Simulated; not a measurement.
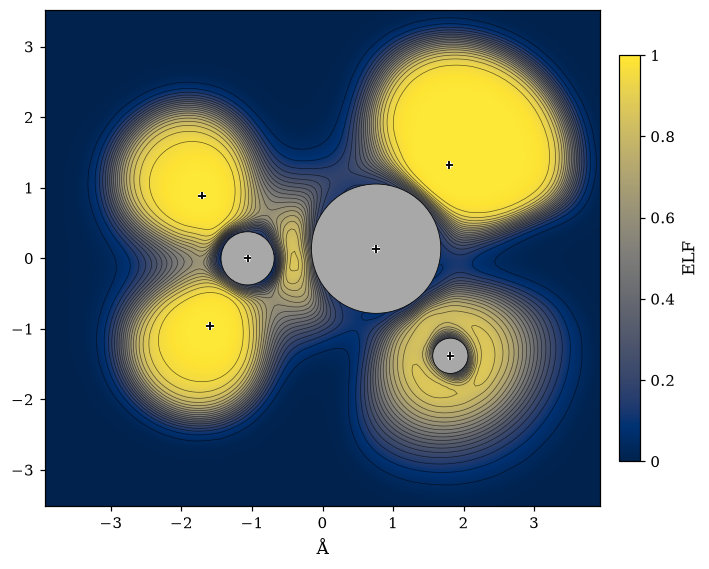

The ELF on a plane through atoms (crosses mark nuclei in the plane; grey discs cover the cores).

Theory: isolated molecule in a Gaussian basis; Kohn-Sham density functional theory, functional PBE0.

Candidates:
A. CH₃FGa (SMILES [CH2-][GaH][F]) (charge −1)
B. C₂H₃F₃Ge (SMILES C=[CH][Ge]([F])([F])[F])
C. F₂GeH₃Sb (SMILES [F][GeH]([F])[SbH2])

Which system is this?

Answer. Candidate A: CH₃FGa on the molecular plane, which holds C, F, Ga and H. C–Ga (1.83 Å): the ELF peaks at about 0.85 in the valence shell of C, 0.7 Å from its nucleus, and is about 0.45 at the midpoint. Ga–F (1.85 Å): the ELF peaks at about 0.85 in the valence shell of F, 0.5 Å from its nucleus, and is about 0.15 at the midpoint.

Run times: 3 timed runs behind this (inputs of 6 to 9 atoms) needed 5.7 to 18 s of wall time each, on 1 to 2 threads of Intel Xeon Platinum 8259CL (Skylake/Cascade Lake). The hosts were shared, so the times are rough. The program was a development build.
